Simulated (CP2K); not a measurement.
**InSi2H7 (SMILES [SiH3][SiH2][InH2]) at PM6**

Aim: the energy change on altering one bond length of InSi2H7 at PM6, from 2 runs. 

The calculation is run with CP2K 2026.2.

**1. The system as given**

InSi2H7 has 10 atoms, charge 0, and is taken as a singlet. SMILES: `[SiH3][SiH2][InH2]`. The shape is that of a PBE0-D4/def2-TZVP optimisation.

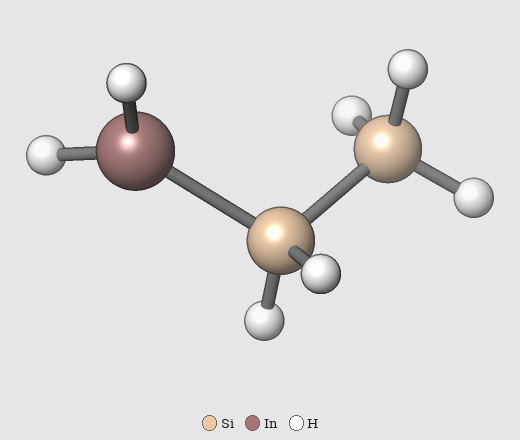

The structure, seen from a chosen angle (silicon light orange, indium brown, hydrogen white).

**2. A single-point energy at PM6**

The input, run.inp:

```
&GLOBAL
   PROJECT_NAME run
   RUN_TYPE ENERGY
   PRINT_LEVEL MEDIUM
&END

&FORCE_EVAL
   METHOD QUICKSTEP
   &DFT
      &QS
         METHOD PM6
         EPS_DEFAULT 1.0E-10
         &SE
            &COULOMB
               CUTOFF [angstrom] 50
               RC_RANGE [angstrom] 0
            &END
            &EXCHANGE
               CUTOFF [angstrom] 50
               RC_RANGE [angstrom] 0
            &END
         &END
      &END
      &POISSON
         PERIODIC NONE
         POISSON_SOLVER ANALYTIC
      &END
      &SCF
         SCF_GUESS ATOMIC
         EPS_SCF 1.0E-07
         MAX_SCF 40
         &OT
            MINIMIZER DIIS
            PRECONDITIONER FULL_SINGLE_INVERSE
         &END
         &OUTER_SCF
            EPS_SCF 1.0E-07
            MAX_SCF 8
         &END
      &END
      &PRINT
         &MOMENTS
            PERIODIC F
            REFERENCE COM
            MAX_MOMENT 1
         &END
         &MO_CUBES
            NLUMO 3
            NHOMO -1
            WRITE_CUBE F
         &END
         &HIRSHFELD OFF
         &END
      &END
   &END
   &SUBSYS
      &CELL
         ABC 17.8 15.9 16.7
         PERIODIC NONE
      &END
      &COORD
         SCALED T
         Si   0.39804775   0.55375472   0.41180838
         Si   0.48085674   0.44589308   0.44768862
         In   0.58544663   0.50375472   0.53843713
         H    0.33680056   0.52333962   0.35852096
         H    0.43980056   0.62166667   0.36953892
         H    0.36350843   0.59074843   0.48498802
         H    0.43678933   0.37833333   0.48805988
         H    0.51263202   0.40971698   0.37254491
         H    0.57851404   0.49757862   0.64147904
         H    0.66319944   0.55219497   0.49700000
      &END
   &END
&END
```

Launch:

```console
$ OMP_NUM_THREADS=1 cp2k.psmp -i run.inp -o run.out
```

The program printed:

```text
CP2K| version string:                                       CP2K version 2026.2
[...]
 GLOBAL| Method name                                                        CP2K
[...]
 GLOBAL| Run type                                                         ENERGY
[...]
                             - Atoms:                                         10
[...]
                             - Spherical basis functions:                     29
[...]
 Number of electrons:                                                         18
[...]
     1 OT DIIS     0.80E-01    0.0     0.23339832        -7.7504570976 -7.75E+00
[...]
    19 OT DIIS     0.80E-01    0.0     0.00000009       -10.7740420354 -1.85E-12
  *** SCF run converged in    19 steps ***
  Core-core repulsion energy [eV]:                            591.77195446571977
  Core Hamiltonian energy [eV]:                              -404.31399033086211
  Two-electron integral energy [eV]:                         -961.26911529596487
  Electronic energy [eV]:                                    -884.94854797884466
  Total energy [eV]:                                         -293.17659351312483
  Atomic reference energy [eV]:                               295.92277827933833
  Heat of formation [kcal/mol]:                                63.32853017400648
[...]
 SE_DIPOLE| Moment [Debye]         -0.77704319      -0.18441990      -0.58124301
 SE_DIPOLE| Derivative [a.u.]       0.00000000       0.00000000       0.00000000
 *** WARNING in qs_scf_post_se.F:140 :: Printing of MO cube files not ***
 *** implemented for Semi-Empirical method.                           ***
 ENERGY| Total FORCE_EVAL ( QS ) energy [hartree]            -10.774042035443451
[...]
```

Wall time 0.54 s (1 thread of Arm Neoverse V2, shared host).

**3. The distorted shape**

The input, run.inp:

```
&GLOBAL
  PROJECT_NAME run
  RUN_TYPE ENERGY
  PRINT_LEVEL MEDIUM
&END GLOBAL
&FORCE_EVAL
  METHOD QUICKSTEP
  &DFT
    CHARGE 0
    MULTIPLICITY 1
    &QS
      METHOD PM6
      EPS_DEFAULT 1.0E-10
      &SE
        &COULOMB
          CUTOFF [angstrom] 50
          RC_RANGE [angstrom] 0
        &END COULOMB
        &EXCHANGE
          CUTOFF [angstrom] 50
          RC_RANGE [angstrom] 0
        &END EXCHANGE
      &END SE
    &END QS
    &POISSON
      PERIODIC NONE
      POISSON_SOLVER ANALYTIC
    &END POISSON
    &SCF
      SCF_GUESS ATOMIC
      EPS_SCF 1.0E-07
      MAX_SCF 40
      &OT ON
        MINIMIZER DIIS
        PRECONDITIONER FULL_SINGLE_INVERSE
      &END OT
      &OUTER_SCF
        EPS_SCF 1.0E-07
        MAX_SCF 8
      &END OUTER_SCF
    &END SCF
    &PRINT
      &MOMENTS
        PERIODIC F
        REFERENCE COM
        MAX_MOMENT 1
      &END MOMENTS
      &MO_CUBES
        NLUMO 3
        NHOMO -1
        WRITE_CUBE F
      &END MO_CUBES
      &HIRSHFELD OFF
      &END HIRSHFELD
    &END PRINT
  &END DFT
  &SUBSYS
    &CELL
      ABC [angstrom] 17.8 15.9 17.2
      PERIODIC NONE
    &END CELL
    &COORD
      SCALED T
      Si   0.39804775   0.55375472   0.39936555
      Si   0.48085674   0.44589308   0.43420276
      In   0.58544663   0.50375472   0.52231323
      H    0.33680056   0.52333962   0.34762718
      H    0.43980056   0.62166667   0.35832485
      H    0.36350843   0.59074843   0.47041788
      H    0.43678933   0.37833333   0.47340044
      H    0.51263202   0.40971698   0.36124346
      H    0.57643433   0.49572585   0.65237282
      H    0.66319944   0.55219497   0.48208067
    &END COORD
  &END SUBSYS
&END FORCE_EVAL
```

Launch:

```console
$ OMP_NUM_THREADS=1 cp2k.psmp run.inp > run.out
```

The program printed:

```text
CP2K| version string:                                       CP2K version 2026.2
[...]
 GLOBAL| Method name                                                        CP2K
[...]
 GLOBAL| Run type                                                         ENERGY
[...]
                             - Atoms:                                         10
[...]
                             - Spherical basis functions:                     29
[...]
 Number of electrons:                                                         18
[...]
     1 OT DIIS     0.80E-01    0.0     0.23266150        -7.8368539766 -7.84E+00
[...]
    20 OT DIIS     0.80E-01    0.0     0.00000006       -10.7366967503 -9.41E-13
  *** SCF run converged in    20 steps ***
  Core-core repulsion energy [eV]:                            582.39449723263056
  Core Hamiltonian energy [eV]:                              -402.02490605619550
  Two-electron integral energy [eV]:                         -945.05993560243439
  Electronic energy [eV]:                                    -874.55487385741264
  Total energy [eV]:                                         -292.16037662478220
  Atomic reference energy [eV]:                               295.92277827933833
  Heat of formation [kcal/mol]:                                86.76305019192867
[...]
 SE_DIPOLE| Moment [Debye]         -0.98724411      -0.27392593      -0.77356206
 SE_DIPOLE| Derivative [a.u.]       0.00000000       0.00000000       0.00000000
 *** WARNING in qs_scf_post_se.F:140 :: Printing of MO cube files not ***
 *** implemented for Semi-Empirical method.                           ***
 ENERGY| Total FORCE_EVAL ( QS ) energy [hartree]            -10.736696750334115
[...]
```

It took 0.54 s on 1 thread of Arm Neoverse V2, shared host.

**4. What came out**

Level: PM6.

| quantity | value |
| --- | --- |
| first shape: total energy | -10.77404 Eh |
| first shape: dipole moment | 0.99 D |
| first shape: heat of formation | 63.3 kcal/mol |
| distorted shape: total energy | -10.73670 Eh |
| distorted shape: dipole moment | 1.28 D |
| distorted shape: heat of formation | 86.8 kcal/mol |
| energy change with the In3–H9 bond stretched from 1.728 to 2.246 Å | 1.016 eV |

What this shows: With the In3–H9 bond stretched from 1.728 to 2.246 Å the energy rises by 1.02 eV (98 kJ/mol). The first shape isn't relaxed at this level, so the change isn't measured from a minimum.
